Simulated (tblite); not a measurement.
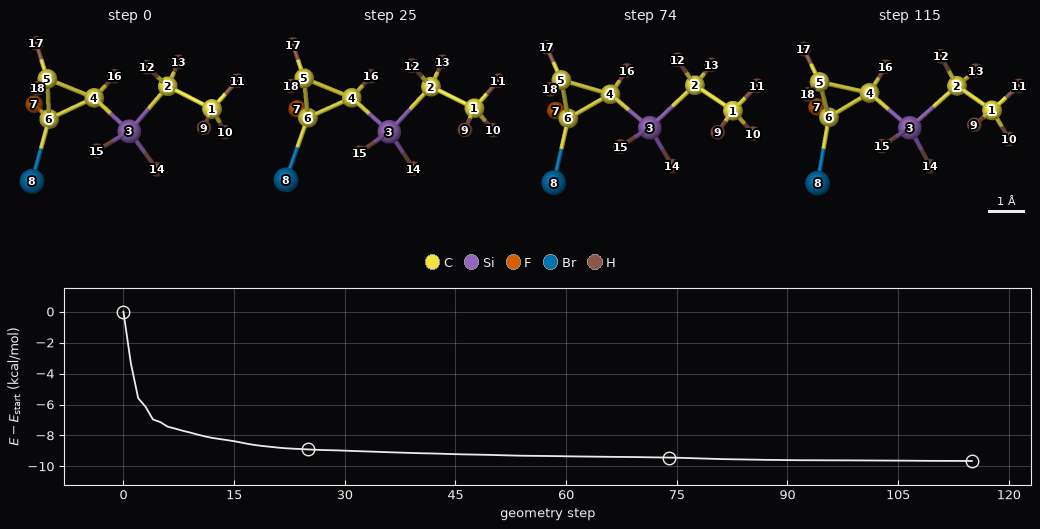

Frames of a relaxation of C$_{5}$H$_{10}$BrFSi, marked on the history of the run. The picture is a ball-and-stick view, seen at a tilt.

Theory: tblite, GFN2-xTB geometry optimisation, gas phase. 

> Describe the path.

After 115 geometry steps the energy has fallen by 9.65 kcal/mol. H12 moves most after the best rigid fit: 0.68 Å. Largest moves by element: H 0.68 Å, C 0.34 Å, Br 0.29 Å, F 0.11 Å, Si 0.11 Å. Near-neighbour distances that change, for instance: C5–C6 1.534 → 1.483 Å, C6–F7 1.390 → 1.355 Å, C5–H17 1.115 → 1.081 Å, Si3–Br8 3.342 → 3.374 Å. Among the angles between lasting bonds that change: F7–C6–Br8 118.4° → 109.3°, C5–C6–F7 111.6° → 118.7°, Si3–C4–C5 114.9° → 120.3°. Among other motions, torsion angles change about C2–Si3 by about 25°. From step 0 to 25: H10 moves most (0.26 Å), energy −8.90 kcal/mol. From step 25 to 74: H atoms move most (0.30 Å), energy −0.53 kcal/mol. From step 74 to 115: H9 moves most (0.27 Å), energy −0.22 kcal/mol.

Cost: the GFN2-xTB geometry optimisation behind this (18 atoms in its input) needed 3.1 s (wall time) on one thread of Intel Xeon at 2.5 GHz, with a peak memory of 0.18 GiB. The host was shared, so the time is rough.
